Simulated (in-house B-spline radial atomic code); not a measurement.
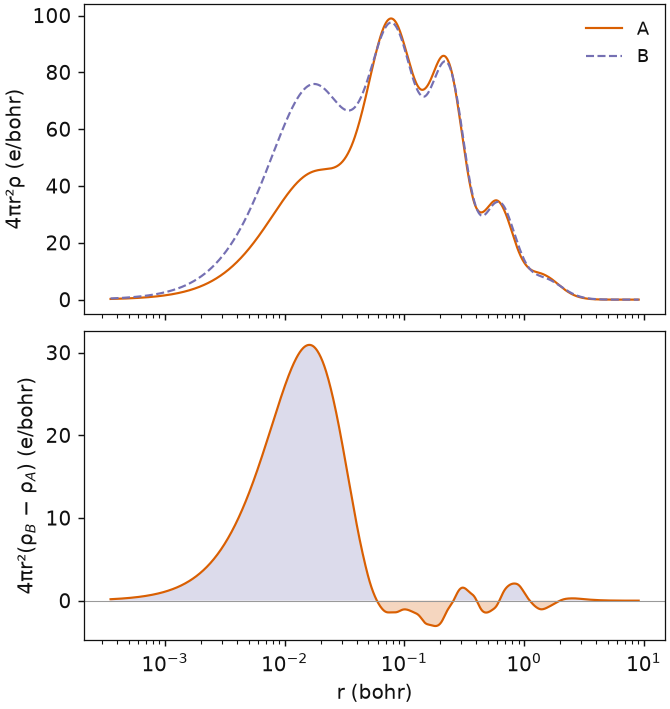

Two charge states of lanthanum were computed: La²⁺ in [Xe] 5d1 (open shells shared over both j by 2j + 1); La³⁺ in 1s1 2s2 2p6 3s2 3p6 3d10 4s2 4p5 4d10 5s2 5p6 5d2 (4p1/2: 1, 4p3/2: 4, 5d3/2: 0.8, 5d5/2: 1.2). The calculation used an in-house B-spline radial code at this level: Dirac-Coulomb relativistic LDA (MacDonald-Vosko exchange, VWN5), spherical fractional occupations, Fermi nucleus, basis-set limit.

The plot shows both radial densities and the radial density of run B less that of run A; on the logarithmic r axis, areas aren't charges.

**Assign A and B and describe the change of the density.**

A is La³⁺ in 1s1 2s2 2p6 3s2 3p6 3d10 4s2 4p5 4d10 5s2 5p6 5d2 (4p1/2: 1, 4p3/2: 4, 5d3/2: 0.8, 5d5/2: 1.2); B is La²⁺ in [Xe] 5d1 (open shells shared over both j by 2j + 1). B holds 2.1 electrons more than A where the difference is positive (most at r = 0.016 bohr) and 1.1 electrons fewer where it is negative (most at r = 0.18 bohr), a net change of +1. The energy of B less that of A is −39.16 keV.

Timing: of two timed runs behind this, the shorter took 1 s of wall time and the longer 1.2 s, on one thread (processor not recorded).
